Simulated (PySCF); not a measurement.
EPR calculation, with input and output: C4H5S

System: C4H5S, multiplicity 2.
Method: UKS B3LYP, pcH-1 on C H S, non-relativistic, mean-field spin-orbit, GIAO (PySCF 2.14.0).

It belongs to a series of runs on one base structure; here: H added to sp C.

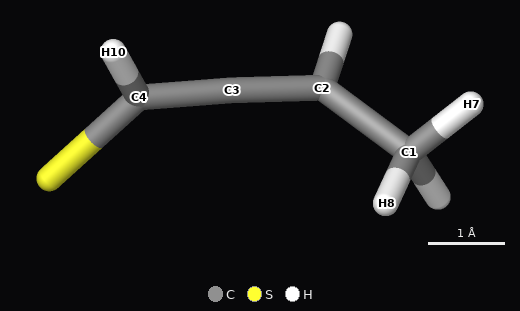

Fig. 1: The structure as given in the input (stick view, seen at a tilt; atoms are numbered from 1 in the order of the input). Bond lengths as drawn: C–C 1.29 to 1.50 Å, C–H 1.08 to 1.09 Å and C–S 1.72 Å.

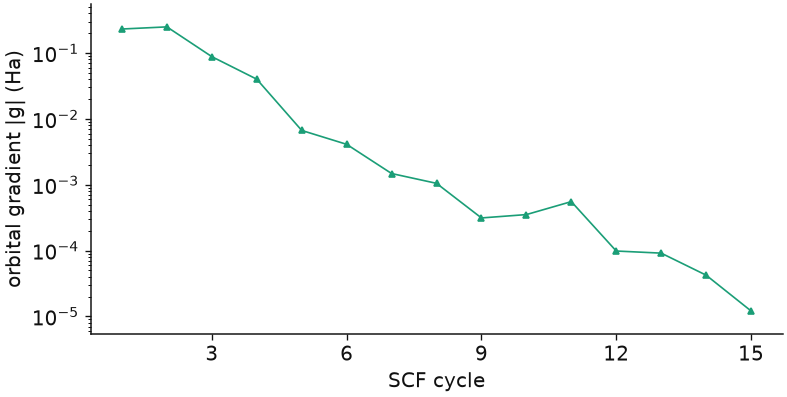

Fig. 2: Convergence of the self-consistent field: orbital gradient |g| against the SCF cycle. All cycles printed in the log are drawn one after another.

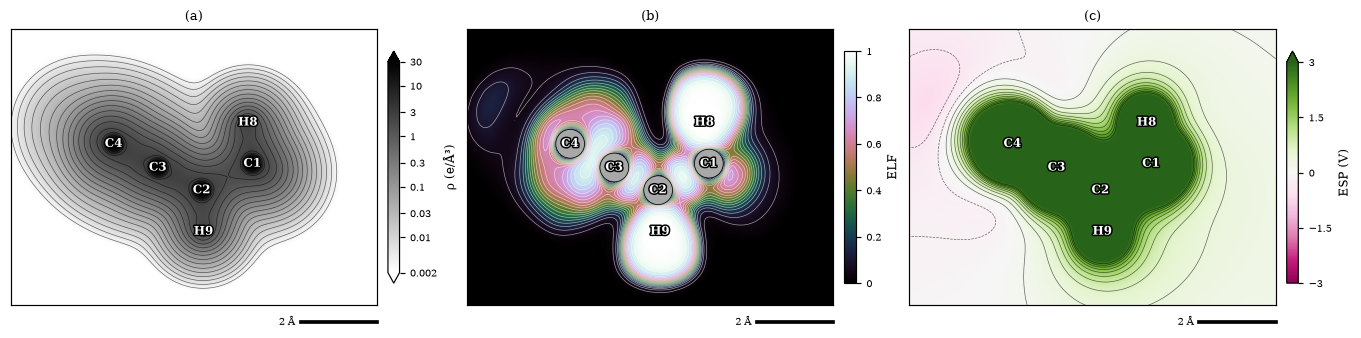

Fig. 3: (a) electron density; (b) electron localisation function; (c) molecular electrostatic potential on the plane of atoms C1, C2 and C3. Grey discs, where drawn, cover atomic cores. Atoms in the plane: C and H. C–C (1.29 Å): ρ is about 2.4 e/Å³ halfway; the ELF peaks at about 0.90 between the atoms (a double or triple bond).

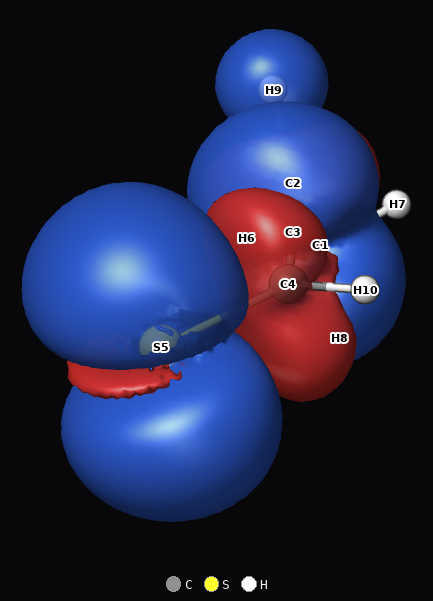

Fig. 4: Isosurfaces of the spin density (α minus β) at +0.006 (blue) and −0.006 e/Å³ (red), seen at an oblique angle. The unpaired spin (1 electron) lies mostly on S5 (about 0.7) and C3 (about 0.2), in electrons by Hirshfeld's partition.

The input and output of the run follow.

Input:
```
{"job": {"kind": "epr", "basis": "pcH-1"}, "charge": 0, "multiplicity": 2}
C     -1.567250    -0.254296    -0.371207
C     -0.467462     0.581216     0.213139
C      0.792351     0.298476     0.147780
C      2.062600    -0.037528     0.128774
S      2.800912    -0.980017     1.365973
H     -2.261319    -0.545266     0.416074
H     -2.118470     0.324283    -1.111527
H     -1.167442    -1.148462    -0.840913
H     -0.785200     1.495037     0.703411
H      2.720162     0.271211    -0.674031
```

The first line tells a small driver script what to run in PySCF; the rest is the geometry in Å.

Launched with:
```bash
OMP_NUM_THREADS=1 python <driver script> task.json out
```

Output:
```
UKS, coarse grid
  cycle   1  E = -553.52674596  |g| = 2.32e-01
  cycle   2  E = -553.52424650  |g| = 2.50e-01
  cycle   3  E = -553.55372060  |g| = 8.82e-02
  cycle   4  E = -553.55717291  |g| = 4.01e-02
  cycle   5  E = -553.55805377  |g| = 6.68e-03
  cycle   6  E = -553.55810752  |g| = 4.11e-03
  cycle   7  E = -553.55812309  |g| = 1.48e-03
  cycle   8  E = -553.55812569  |g| = 1.05e-03
  cycle   9  E = -553.55812738  |g| = 3.13e-04
UKS, final grid
  cycle   1  E = -553.55813465  |g| = 3.52e-04
  cycle   2  E = -553.55813463  |g| = 5.54e-04
  cycle   3  E = -553.55813481  |g| = 9.84e-05
  cycle   4  E = -553.55813484  |g| = 9.14e-05
  cycle   5  E = -553.55813486  |g| = 4.23e-05
  cycle   6  E = -553.55813486  |g| = 1.21e-05
E = -553.55813486 Eh   <S^2> = 0.7638 (exact 0.7500)
g shifts (ppm)      1          2          3
  rmc          -208       -208       -208
  gc             -9         45         42
  oz_so         -57      12362     153530
  total        -274      12201     153366
hyperfine (MHz)  atom isotope    a_iso     a_fc   dipolar eigenvalues
    0   13C      31.00      31.00     -2.94     -2.56      5.50
    1   13C     -22.65     -22.65     -6.97      2.40      4.57
    2   13C      27.50      27.50    -32.84    -24.55     57.39
    3   13C     -28.67     -28.67     -9.11      2.72      6.39
    4   33S      14.48      14.48    -69.71    -68.38    138.09
    5    1H      -3.00      -3.00     -1.61     -0.79      2.40
    6    1H      -3.37      -3.37     -1.63     -0.99      2.62
    7    1H      -2.22      -2.22     -2.75     -0.56      3.31
    8    1H      64.91      64.91     -2.40     -1.72      4.12
    9    1H       4.61       4.61     -4.20      1.36      2.84
```

Results in brief:

```tsv
quantity	value
outcome	converged
total energy	−553.558135 hartree
⟨S²⟩	0.764
isotropic g	2.0574
hardware	1 CPU thread, shared host
wall time	22 s
peak memory	0.7 GiB
```

Remarks:

Checks after the run noted: orbitally degenerate or nearly so: second-order g, spin-orbit hyperfine and D do not apply.

Hardware used: one thread of Arm Neoverse V1. The machine was shared with other jobs.
